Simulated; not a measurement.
**OCH3 on Ti(0001), fcc start, 2x2 cell: work function, bands and core levels**

Wanted: core-level shifts and unfolded surface bands for OCH3 on Ti(0001), fcc start, 2x2 cell.

Main program and level: unnamed code; DFT, PBE, plane-wave PAW, default files, scalar-relativistic.

## Step 1: Set-up

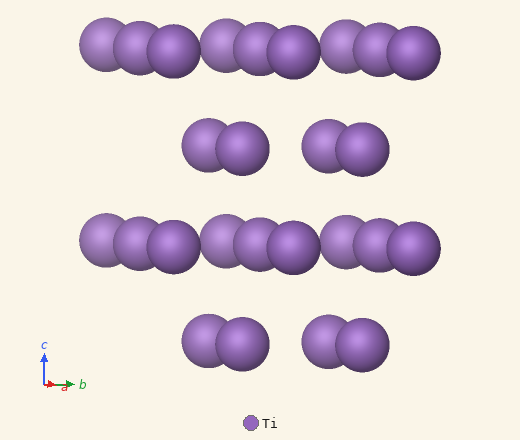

The cell as given, from the side, with the c axis up (titanium purple). 2×2×1 cells are drawn. Some periodic images of atoms are drawn too.

The cell holds 4 atoms: 4 Ti. Its edges and angles: a = 2.940 Å, b = 2.940 Å, c = 21.975 Å, α = 90.0°, β = 90.0°, γ = 60.0°. It derives from Ti. Vacuum lies along c.

## Step 2: The clean face

The clean face is the reference for what the added atoms change.

File input.yaml:

```yaml
crystal:
  lattice:
    - [2.94, 0.0, 0.0]
    - [1.47, 2.5461146871, 0.0]
    - [0.0, 0.0, 21.975]
  atoms:
    - { symbol: Ti, position: [0.0, 0.0, 0.658703072] }
    - { symbol: Ti, position: [0.666666667, 0.666666667, 0.552901024] }
    - { symbol: Ti, position: [0.0, 0.0, 0.447098976] }
    - { symbol: Ti, position: [0.666666667, 0.666666667, 0.341296928] }
kpoints:
  mp_grid: { grid: [18, 18, 1] }
scf:
  occupations: { method: fermi_dirac, width: 0.05 }
  n_extra_bands: 12
hamiltonian:
  xc: pbe
  pseudopotentials: { kind: paw }
output:
  forces: true
  write_potential: true
  volumetric_format: []
  dos:
    projected: true
    de: 0.05
    e_range: [-30, 12]
    method: { smearing: { sigma: 0.1, scheme: gaussian } }
efield:
  axis: 3
  dipole_correction: true
relax:
  f_tol: 0.03
  max_steps: 50
  constraints: [{ sites: [2, 3] }]
```

Command:

```bash
$ dft run input.yaml --threads 8 --pin off --max-ram 20480MiB --backend cpu --events-out ev --progress --plain --runs-dir out
```

Numbers of over 12 decimals in the logs are rounded to 6 here.

Log:

```text
scf.n_extra_bands = 12 over 24 filled bands (N_el = 48.0): the run solves 36 bands
Engine: dft, aarch64-unknown-linux-gnu
Pseudopotentials: kind: paw
Pseudopotential: Ti, paw, valence charge 12, recommended cutoff 420 eV (normal), Ti.paw
Functional definition: PBE
  parameter kappa = 0.804
  parameter beta = 0.066725
  exchange = pbe_x(kappa = kappa, mu = beta*pi^2/3)
  correlation = pbe_c(beta = beta)
Crystal: 4 atoms, lattice volume = 164.496 Å³
Basis set: ecut = 420 eV, 3169 PW (Γ), exchange–correlation on 40×40×300 points (8 copies of the dense FFT grid, shifted against one another)
Bands: 36, of which v1, the nominal top of the filled ones, is band 24 counted from 1 (23 counted from 0)
Symmetry: 6 space group operations
k-points: 37 of 324 (time reversal used)
Non-local potential: Ti, projectors of the file, l = 0: 3, l = 1: 2, l = 2: 3, l = 3: 1
PAW form: soft (Blöchl's): semilocal exchange-correlation on the pseudo side does not see the compensation charge
PAW one-centre angular grid: Ti, 590 points (default); XC on 64 Gauss nodes
Initial density: superposition of atomic densities (neutral atoms: chi_scale 0, normalization atom), corrected by the library's trained network
Initial wavefunctions: pseudopotential atomic-orbital guess
Functional: x = pbe(κ = 0.804, μ = 0.219515), c = pbe(β = 0.066725)
SCF iter   1: F=—  HF=-9996.753415 eV  |F-HF|=—  |Δ(HF+E_count)|=         —  Δρ=7.39e-3  dr2=4.71e-1  ethr=1.77e-3  p=0.000 e·Å  D=1.28e-13 V/Å  ΔV_dip=-0.00 eV  dr2_dipole=6.08e-8  V_vac-E_F(+/−)=4.13/4.13 eV  ⟨swp⟩=6.5  Hψ=5694  notcnv=0  defer=11
efield: sawtooth ramp at fractional position 0.9500 (placed from the atoms, in the widest stretch of the axis that holds none; the zero of the levels goes with the place), width 0.1000; the density the first Hamiltonian is built on has a dipole p = 0.000 e·Å; the dipole correction subtracts the counter field D = 1.28e-13 V/Å, which shifts the + side's vacuum level by -0.00 eV against the − side's; the planar-averaged density in the ramp window peaks in size at 1.7e-4 e/Å³
preconditioner: auto → LDOS  [metal: Δε(μ)=0.007 eV  Ē_g=3.047 eV  σ=0.050 eV  W_gap=0.03  n_scr=14 (ndim 8)  ℏωp=11.6 eV  f_vac=0.495  D(μ)=8.64/eV (n_scr^D=98)  β→1.0]
SCF iter   2: F=—  HF=-9996.743258 eV  |F-HF|=—  |Δ(HF+E_count)|=   1.02e-2  Δρ=2.68e-3  dr2=3.00e-2  ethr=9.82e-4  p=-0.000 e·Å  D=-4.58e-5 V/Å  ΔV_dip=0.00 eV  dr2_dipole=7.87e-6  V_vac-E_F(+/−)=4.40/4.40 eV  ⟨swp⟩=2.0  Hψ=1845  notcnv=0  defer=31
SCF iter   3: F=—  HF=-9996.742977 eV  |F-HF|=—  |Δ(HF+E_count)|=   2.81e-4  Δρ=9.14e-4  dr2=3.90e-3  ethr=6.25e-5  p=-0.000 e·Å  D=-7.91e-6 V/Å  ΔV_dip=0.00 eV  dr2_dipole=1.12e-5  V_vac-E_F(+/−)=4.40/4.40 eV  ⟨swp⟩=2.1  Hψ=1927  notcnv=0  defer=52
SCF iter   4: F=—  HF=-9996.742847 eV  |F-HF|=—  |Δ(HF+E_count)|=   1.30e-4  Δρ=2.48e-4  dr2=1.25e-4  ethr=8.13e-6  p=-0.000 e·Å  D=-2.11e-5 V/Å  ΔV_dip=0.00 eV  dr2_dipole=7.83e-9  V_vac-E_F(+/−)=4.43/4.43 eV  ⟨swp⟩=2.0  Hψ=1555  notcnv=0  defer=48
SCF iter   5: F=—  HF=-9996.742906 eV  |F-HF|=—  |Δ(HF+E_count)|=   5.91e-5  Δρ=1.31e-4  dr2=5.36e-5  ethr=2.60e-7  p=0.000 e·Å  D=1.00e-5 V/Å  ΔV_dip=-0.00 eV  dr2_dipole=4.12e-7  V_vac-E_F(+/−)=4.45/4.45 eV  ⟨swp⟩=3.2  Hψ=2343  notcnv=0  defer=48
SCF iter   6: F=-9996.742905 eV  HF=-9996.742913 eV  |F-HF|=8.31e-6  |Δ(HF+E_count)|=   7.38e-6  Δρ=4.91e-5  dr2=1.25e-5  ethr=4.69e-8  p=0.000 e·Å  D=3.31e-6 V/Å  ΔV_dip=-0.00 eV  dr2_dipole=3.26e-8  V_vac-E_F(+/−)=4.46/4.46 eV  ⟨swp⟩=12.7  Hψ=9952  notcnv=0
SCF 1 converged in 6 iterations: F = -9996.742905 eV  dr2 = 1.25e-5
  greatest PAW one-centre occupation: 0.999 electrons in one spin orbital (limit 2), on the Ti atom at site 1 (counted from 0), in its partial waves of l = 0
relax step   1: F+E_penalty+E_count = -9996.74290489 eV  Δ(F+E_penalty+E_count) = +0.000e0 eV  max|allowed force component| = 7.012e-1 eV/Å  Δτ_max = 0.0000 Å  (6 SCF iters, dr2 threshold 2.25e-5 eV, accepted)
Initial density: handed on by an earlier stage of this run
Initial wavefunctions: those handed on with the density
SCF iter   1: F=—  HF=-9996.941472 eV  |F-HF|=—  |Δ(HF+E_count)|=         —  Δρ=1.61e-2  dr2=4.30e0  ethr=3.10e-3  p=0.000 e·Å  D=3.56e-6 V/Å  ΔV_dip=-0.00 eV  dr2_dipole=9.71e-1  V_vac-E_F(+/−)=4.48/4.48 eV  ⟨swp⟩=4.5  Hψ=3710  notcnv=0  defer=2
efield: sawtooth ramp at fractional position 0.9500 (handed on by an earlier solve), width 0.1000; the density the first Hamiltonian is built on has a dipole p = 0.000 e·Å; the dipole correction subtracts the counter field D = 3.56e-6 V/Å, which shifts the + side's vacuum level by -0.00 eV against the − side's; the planar-averaged density in the ramp window peaks in size at 1.4e-5 e/Å³
preconditioner: auto → LDOS  [metal: Δε(μ)=0.006 eV  Ē_g=3.138 eV  σ=0.050 eV  W_gap=0.03  n_scr=14 (ndim 8)  ℏωp=11.6 eV  f_vac=0.503  D(μ)=7.29/eV (n_scr^D=72)  β→1.0]
SCF iter   2: F=—  HF=-9996.822133 eV  |F-HF|=—  |Δ(HF+E_count)|=   1.19e-1  Δρ=8.09e-3  dr2=4.53e-1  ethr=3.10e-3  p=0.013 e·Å  D=1.38e-2 V/Å  ΔV_dip=-0.30 eV  dr2_dipole=5.73e-3  V_vac-E_F(+/−)=4.17/4.47 eV  ⟨swp⟩=2.0  Hψ=2274  notcnv=0  defer=43
SCF iter   3: F=—  HF=-9996.785849 eV  |F-HF|=—  |Δ(HF+E_count)|=   3.63e-2  Δρ=2.53e-3  dr2=6.08e-2  ethr=9.43e-4  p=0.006 e·Å  D=7.08e-3 V/Å  ΔV_dip=-0.16 eV  dr2_dipole=1.10e-2  V_vac-E_F(+/−)=4.33/4.48 eV  ⟨swp⟩=2.1  Hψ=1999  notcnv=0  defer=43
SCF iter   4: F=—  HF=-9996.781000 eV  |F-HF|=—  |Δ(HF+E_count)|=   4.85e-3  Δρ=8.99e-4  dr2=1.02e-2  ethr=1.27e-4  p=0.007 e·Å  D=7.43e-3 V/Å  ΔV_dip=-0.16 eV  dr2_dipole=3.84e-3  V_vac-E_F(+/−)=4.32/4.49 eV  ⟨swp⟩=2.1  Hψ=1990  notcnv=0  defer=43
SCF iter   5: F=—  HF=-9996.780998 eV  |F-HF|=—  |Δ(HF+E_count)|=   1.45e-6  Δρ=1.95e-4  dr2=1.81e-4  ethr=2.13e-5  p=0.007 e·Å  D=7.32e-3 V/Å  ΔV_dip=-0.16 eV  dr2_dipole=5.31e-5  V_vac-E_F(+/−)=4.33/4.49 eV  ⟨swp⟩=1.1  Hψ=1335  notcnv=0  defer=43
SCF iter   6: F=—  HF=-9996.781011 eV  |F-HF|=—  |Δ(HF+E_count)|=   1.26e-5  Δρ=7.77e-5  dr2=3.08e-5  ethr=3.76e-7  p=0.006 e·Å  D=7.14e-3 V/Å  ΔV_dip=-0.16 eV  dr2_dipole=6.00e-6  V_vac-E_F(+/−)=4.33/4.49 eV  ⟨swp⟩=2.0  Hψ=1610  notcnv=0  defer=43
SCF iter   7: F=-9996.781017 eV  HF=-9996.781017 eV  |F-HF|=1.08e-7  |Δ(HF+E_count)|=   6.52e-6  Δρ=2.86e-5  dr2=2.25e-6  ethr=6.40e-8  p=0.006 e·Å  D=7.01e-3 V/Å  ΔV_dip=-0.15 eV  dr2_dipole=4.69e-7  V_vac-E_F(+/−)=4.34/4.49 eV  ⟨swp⟩=14.6  Hψ=10047  notcnv=0
SCF 2 converged in 7 iterations: F = -9996.781017 eV  dr2 = 2.25e-6
  greatest PAW one-centre occupation: 0.999 electrons in one spin orbital (limit 2), on the Ti atom at site 2 (counted from 0), in its partial waves of l = 0
relax step   2: F+E_penalty+E_count = -9996.78101737 eV  Δ(F+E_penalty+E_count) = -3.811e-2 eV  max|allowed force component| = 4.815e-1 eV/Å  Δτ_max = 0.1362 Å  (7 SCF iters, dr2 threshold 3.07e-5 eV, accepted)
iter 1 solved again at ethr=1.00e-3 eV; its pass at ethr=3.10e-3 eV (dr2=4.80e-1 eV) is discarded
SCF iter   1: F=—  HF=-9996.820020 eV  |F-HF|=—  |Δ(HF+E_count)|=         —  Δρ=5.96e-3  dr2=3.96e-1  ethr=1.00e-3  p=0.006 e·Å  D=7.01e-3 V/Å  ΔV_dip=-0.15 eV  dr2_dipole=6.13e-3  V_vac-E_F(+/−)=4.33/4.48 eV  ⟨swp⟩=1.0  Hψ=4421  notcnv=0  defer=38
efield: sawtooth ramp at fractional position 0.9500 (handed on by an earlier solve), width 0.1000; the density the first Hamiltonian is built on has a dipole p = 0.006 e·Å; the dipole correction subtracts the counter field D = 7.01e-3 V/Å, which shifts the + side's vacuum level by -0.15 eV against the − side's; the planar-averaged density in the ramp window peaks in size at 1.4e-5 e/Å³
preconditioner: auto → LDOS  [metal: Δε(μ)=0.017 eV  Ē_g=3.079 eV  σ=0.050 eV  W_gap=0.09  n_scr=14 (ndim 8)  ℏωp=11.6 eV  f_vac=0.498  D(μ)=8.29/eV (n_scr^D=98)  β→1.0]
SCF iter   2: F=—  HF=-9996.802402 eV  |F-HF|=—  |Δ(HF+E_count)|=   1.76e-2  Δρ=3.08e-3  dr2=6.95e-2  ethr=8.25e-4  p=0.002 e·Å  D=2.10e-3 V/Å  ΔV_dip=-0.05 eV  dr2_dipole=2.28e-4  V_vac-E_F(+/−)=4.45/4.50 eV  ⟨swp⟩=2.1  Hψ=1820  notcnv=0  defer=38
SCF iter   3: F=—  HF=-9996.799611 eV  |F-HF|=—  |Δ(HF+E_count)|=   2.79e-3  Δρ=8.66e-4  dr2=5.60e-3  ethr=1.45e-4  p=0.004 e·Å  D=3.96e-3 V/Å  ΔV_dip=-0.09 eV  dr2_dipole=5.02e-5  V_vac-E_F(+/−)=4.40/4.49 eV  ⟨swp⟩=2.0  Hψ=1965  notcnv=0  defer=41
SCF iter   4: F=—  HF=-9996.799240 eV  |F-HF|=—  |Δ(HF+E_count)|=   3.71e-4  Δρ=2.70e-4  dr2=2.30e-4  ethr=1.17e-5  p=0.003 e·Å  D=3.58e-3 V/Å  ΔV_dip=-0.08 eV  dr2_dipole=6.97e-7  V_vac-E_F(+/−)=4.41/4.49 eV  ⟨swp⟩=2.0  Hψ=1606  notcnv=0  defer=43
SCF iter   5: F=-9996.799253 eV  HF=-9996.799252 eV  |F-HF|=8.52e-7  |Δ(HF+E_count)|=   1.22e-5  Δρ=7.43e-5  dr2=1.18e-5  ethr=3.02e-8  p=0.003 e·Å  D=3.50e-3 V/Å  ΔV_dip=-0.08 eV  dr2_dipole=8.53e-7  V_vac-E_F(+/−)=4.41/4.49 eV  ⟨swp⟩=13.4  Hψ=11227  notcnv=0
SCF 3 converged in 5 iterations: F = -9996.799253 eV  dr2 = 1.18e-5
relax step   3: F+E_penalty+E_count = -9996.79925278 eV  Δ(F+E_penalty+E_count) = -1.824e-2 eV  max|allowed force component| = 8.403e-3 eV/Å  Δτ_max = 0.0668 Å  (5 SCF iters, dr2 threshold 1.45e-5 eV, accepted)
[...]
relax step   4: F+E_penalty+E_count = -9996.79926024 eV  Δ(F+E_penalty+E_count) = -7.453e-6 eV  max|allowed force component| = 6.557e-3 eV/Å  Δτ_max = 0.0000 Å  (5 SCF iters, accepted)
SCF iter   1: F=—  HF=-9996.799565 eV  |F-HF|=—  |Δ(HF+E_count)|=         —  Δρ=1.06e-3  dr2=2.18e-2  ethr=1.32e-4  p=0.003 e·Å  D=3.56e-3 V/Å  ΔV_dip=-0.08 eV  dr2_dipole=5.05e-3  V_vac-E_F(+/−)=4.41/4.48 eV  ⟨swp⟩=2.0  Hψ=2252  notcnv=0  defer=9
efield: sawtooth ramp at fractional position 0.9500 (handed on by an earlier solve), width 0.1000; the density the first Hamiltonian is built on has a dipole p = 0.003 e·Å; the dipole correction subtracts the counter field D = 3.56e-3 V/Å, which shifts the + side's vacuum level by -0.08 eV against the − side's; the planar-averaged density in the ramp window peaks in size at 1.4e-5 e/Å³
preconditioner: auto → LDOS  [metal: Δε(μ)=0.007 eV  Ē_g=3.087 eV  σ=0.050 eV  W_gap=0.04  n_scr=14 (ndim 8)  ℏωp=11.6 eV  f_vac=0.498  D(μ)=8.12/eV (n_scr^D=86)  β→1.0]
SCF iter   2: F=—  HF=-9996.799266 eV  |F-HF|=—  |Δ(HF+E_count)|=   2.98e-4  Δρ=3.37e-4  dr2=7.20e-4  ethr=4.54e-5  p=0.004 e·Å  D=3.91e-3 V/Å  ΔV_dip=-0.09 eV  dr2_dipole=1.98e-5  V_vac-E_F(+/−)=4.40/4.48 eV  ⟨swp⟩=1.0  Hψ=1628  notcnv=0  defer=9
SCF iter   3: F=—  HF=-9996.799265 eV  |F-HF|=—  |Δ(HF+E_count)|=   1.76e-6  Δρ=1.31e-4  dr2=1.15e-4  ethr=1.50e-6  p=0.003 e·Å  D=3.72e-3 V/Å  ΔV_dip=-0.08 eV  dr2_dipole=1.20e-5  V_vac-E_F(+/−)=4.40/4.48 eV  ⟨swp⟩=1.4  Hψ=1306  notcnv=0  defer=9
SCF iter   4: F=—  HF=-9996.799256 eV  |F-HF|=—  |Δ(HF+E_count)|=   8.39e-6  Δρ=1.56e-5  dr2=1.77e-6  ethr=2.39e-7  p=0.003 e·Å  D=3.68e-3 V/Å  ΔV_dip=-0.08 eV  dr2_dipole=2.07e-7  V_vac-E_F(+/−)=4.40/4.48 eV  ⟨swp⟩=2.0  Hψ=1463  notcnv=0  defer=9
SCF iter   5: F=—  HF=-9996.799270 eV  |F-HF|=—  |Δ(HF+E_count)|=   1.38e-5  Δρ=9.76e-6  dr2=8.44e-7  ethr=2.08e-10  p=0.003 e·Å  D=3.64e-3 V/Å  ΔV_dip=-0.08 eV  dr2_dipole=2.13e-7  V_vac-E_F(+/−)=4.40/4.48 eV  ⟨swp⟩=11.9  Hψ=8592  notcnv=0
SCF iter   6: F=-9996.799270 eV  HF=-9996.799270 eV  |F-HF|=7.52e-9  |Δ(HF+E_count)|=   1.40e-8  Δρ=2.67e-6  dr2=2.35e-8  ethr=2.08e-10  p=0.003 e·Å  D=3.61e-3 V/Å  ΔV_dip=-0.08 eV  dr2_dipole=5.55e-9  V_vac-E_F(+/−)=4.41/4.48 eV  ⟨swp⟩=8.6  Hψ=7913  notcnv=0
SCF 5 converged in 6 iterations: F = -9996.799270 eV  dr2 = 2.35e-8
relax step   5: F+E_penalty+E_count = -9996.79927011 eV  Δ(F+E_penalty+E_count) = -9.870e-6 eV  max|allowed force component| = 5.147e-3 eV/Å  Δτ_max = 0.0064 Å  (6 SCF iters, accepted)
NSCF: frozen V_eff on 37 k-points
the band table was solved once a step of the walk had ended and its energy, with any forces and stress, was formed, with the checks that follow a solve (6392 applications of the Hamiltonian). They found nothing against the state; the energy, forces and stress were not computed again (output.eigenvalues in the input reference)
WARN: The output density's exchange-correlation potential varies sharply where the density is thin. Do not read a vacuum level from v_tot or v_xc, or from such a field of the output density. On a cell that repeats whose density bears no net charge and no dipole along the vacuum's axis use v_es (v_loc + v_h of the components); under efield.dipole_correction with no amplitude use v_es + v_field, which holds any externa [...]
SCF converged after 6 iterations
Free energy (F): -9996.799270 eV
Harris-Foulkes:  -9996.799270 eV  (|F-HF|=7.52e-9)
Internal energy: -9996.733023 eV  (E = F + TS)
E sigma→0 (E₀):  -9996.766147 eV
Entropy (-TS):   -0.066247 eV (-16.562 meV/atom)
Fermi energy:    3.239086 eV
Dipole field:    D = 0.003495 V/Å  (p = 0.003178 e·Å, saw-weighted, corrected)
Work function:   Φ+ = 4.4068 eV   Φ− = 4.4836 eV
Levels:          The Fermi level and band energies are counted from a zero that moves with the ramp; work functions are not
--- Per-component energies (eV) ---
  E_band       = -1115.332014
  E_kinetic    = 1086.479503
  E_local      = -38554.866257  (includes V_loc(G=0)·N_el)
  E_nonlocal   = 34.203733
  E_hartree    = 18743.724081
  E_xc         = -387.284996
  E_vxc        = -484.237308  (∫ρ·V_xc dr)
  E_paw        = -4190.839467  (= ΣΔE_a)
  E_vpaw       = -684.380514  (= ΣTr[D̂ρ^β])
  E_aug_tail   = 0.000476  (compensation charges beyond the density's cutoff)
  E_efield     = 0.000006  (sawtooth field / dipole correction)
  E_vefield    = -0.000485  (∫n·V_field dr)
  E_ewald      = 13271.849899
  E_smearing   = -0.066247  (= −TS)
  E_closure    = -0.000000  (closes the sum)
  Σ components = -9996.799270   (vs F -9996.799270, Δ=0.00e0)
--- Forces (eV/Å), atoms counted from 1 ---
  atom   1  Ti     0.00000000     0.00000000     0.00145703
  atom   2  Ti    -0.00000000     0.00000000     0.00514699
  atom   3  Ti     0.00000000     0.00000000    -0.61537145
  atom   4  Ti    -0.00000000     0.00000000     0.60872941
  max |Σ_I F_I| component: 3.80e-5 eV/Å
--- Band table (eV; the first three rows and the last of 37) ---
  k-point 0: bands = [... 20 lower, 2.9799, 3.2280, 3.6801, 3.7355, 3.8833, 3.8833, 3.9562, 3.9562, ... 8 higher]
  k-point 1: bands = [... 20 lower, 2.9535, 3.2194, 3.5882, 3.6563, 3.8493, 3.9308, 3.9316, 4.0074, ... 8 higher]
  k-point 2: bands = [... 20 lower, 2.8570, 3.1426, 3.3605, 3.5544, 3.6995, 3.8114, 4.0037, 4.0618, ... 8 higher]
  k-point 36: bands = [... 20 lower, 2.0654, 2.4456, 2.5173, 3.1842, 3.1915, 3.3226, 3.3631, 3.5119, ... 8 higher]
--- Relaxed structure (5 steps of the walk, 5 accepted, 0 SCFs on fresh bases) ---
  F+E_penalty+E_count = -9996.79927011 eV   max|allowed force component| = 5.147e-3 eV/Å
  atoms:
    - { symbol: Ti, position: [0, 0, 0.655254] }
    - { symbol: Ti, position: [0.666667, 0.666667, 0.556889] }
    - { symbol: Ti, position: [0.0, 0.0, 0.447098976] }
    - { symbol: Ti, position: [0.666667, 0.666667, 0.341297] }
```

It took 20 s on 8 threads of Arm Neoverse N1, shared host; peak memory 0.71 GiB; 2.6 min of CPU time.

The steps of the relaxation:

| step | energy less that of the first step (eV) | largest force component (eV/Å) |
| --- | --- | --- |
| 1 | 0.0000 | 0.7012 |
| 2 | -0.0381 | 0.4815 |
| 3 | -0.0563 | 0.0084 |
| 4 | -0.0564 | 0.0066 |
| 5 | -0.0564 | 0.0051 |

The run keeps the 6 symmetry operations that it works with, so distortions that break them were not tested.

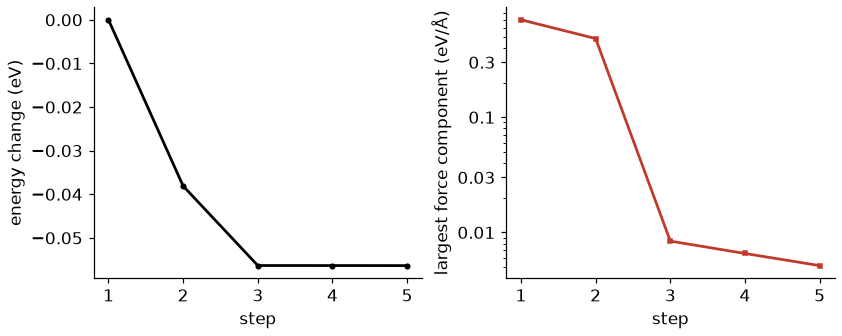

Energy and largest force along the relaxation.

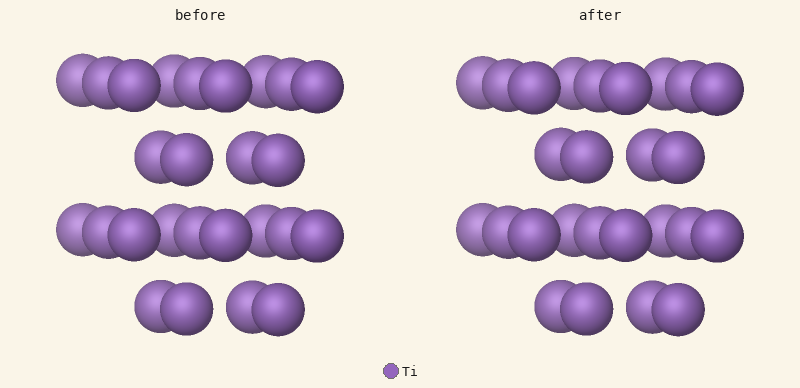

Before and after, at one scale.

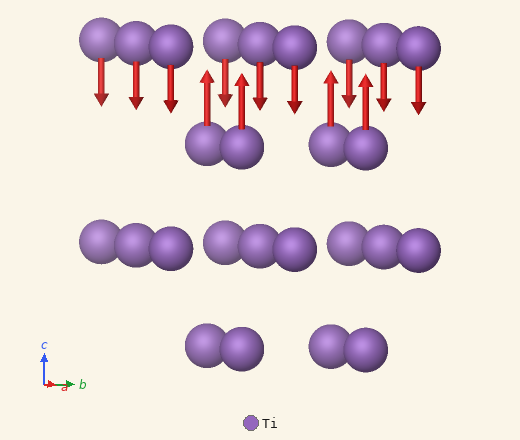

Displacements in the relaxation, exaggerated; the longest in the cell stands for 0.09 Å. 2×2×1 cells are drawn. Some periodic images of atoms are drawn too.

The atoms that moved most (Å):

| atom | dx | dy | dz | length |
| --- | --- | --- | --- | --- |
| Ti2 | 0.000 | 0.000 | 0.088 | 0.088 |
| Ti1 | 0.000 | 0.000 | -0.076 | 0.076 |

Final coordinates:

```xyz
4
Lattice="2.9400 0.0000 0.0000 1.4700 2.5461 0.0000 0.0000 0.0000 21.9750" Properties=species:S:1:pos:R:3
Ti    0.0000    0.0000   14.3992
Ti    2.9400    1.6974   12.2376
Ti    0.0000    0.0000    9.8250
Ti    2.9400    1.6974    7.5000
```

This step gave:

```yaml
free_energy: -9996.7993 eV
energy_at_zero_smearing: -9996.7661 eV
smearing_term_ts: 0.06625 eV
fermi_energy: 3.239 eV
symmetry_operations: 6
zero_of_energy: Fermi level
share_of_occupied_states_in_no_projected_shell: 0.0327 of the occupied states in the window
dos_at_the_fermi_level: 8.185 states/eV/cell
work_function_upper_face: 4.405 eV
work_function_lower_face: 4.484 eV
```

This run's widths, added to any smearing of the DOS itself: Gaussian 0.2 eV, Lorentzian 0.1 eV. Intensity against binding energy, zero at the Fermi level; values in % of the maximum within 13 eV:

| binding energy (eV) | 21.2 eV | 40.8 eV | 600 eV | 1486.7 eV | 8047.8 eV |
| --- | --- | --- | --- | --- | --- |
| -1 | 0.929 | 0.999 | 0.934 | 0.979 | 0.733 |
| 0 | 47.6 | 53.7 | 46.8 | 46.7 | 29.3 |
| 1 | 85.2 | 89.4 | 82.5 | 77.2 | 34.6 |
| 2 | 54.1 | 52.4 | 58.7 | 72.7 | 83.1 |
| 3 | 8.06 | 7.86 | 15.0 | 35.5 | 78.1 |
| 4 | 1.47 | 1.45 | 5.34 | 17.0 | 42.7 |
| 5 | 0.461 | 0.451 | 2.49 | 8.84 | 23.2 |
| 6 | 0.155 | 0.154 | 0.362 | 1.01 | 2.44 |
| 7 | 0.0941 | 0.0952 | 0.126 | 0.223 | 0.409 |

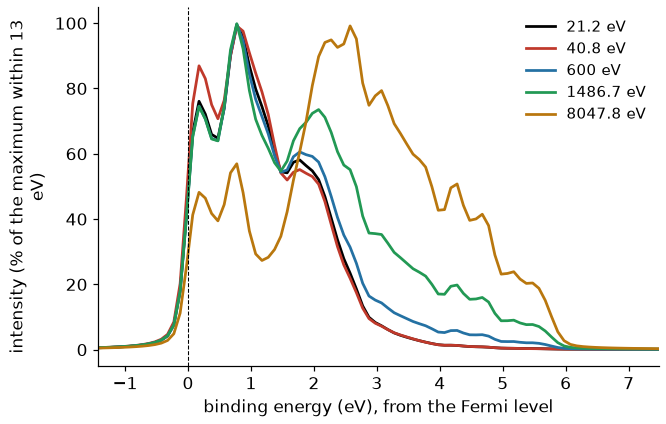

Intensity against binding energy.

[end of part 1 of 5]

[Logs are printed without paths, hosts, clocks, repeated set-up lines and the standing remarks that a program may print on its own settings, such as how far it seeks lower states.]

[Hosts, paths, dates, database ids (printed as entryN), source tags and the programs' standing remarks are cut or masked in the printed files.]

[Maps of the electrostatic potential energy from the program leave out the sawtooth potential of an applied field or a dipole correction, so their vacuum need not be flat; work functions include it.]
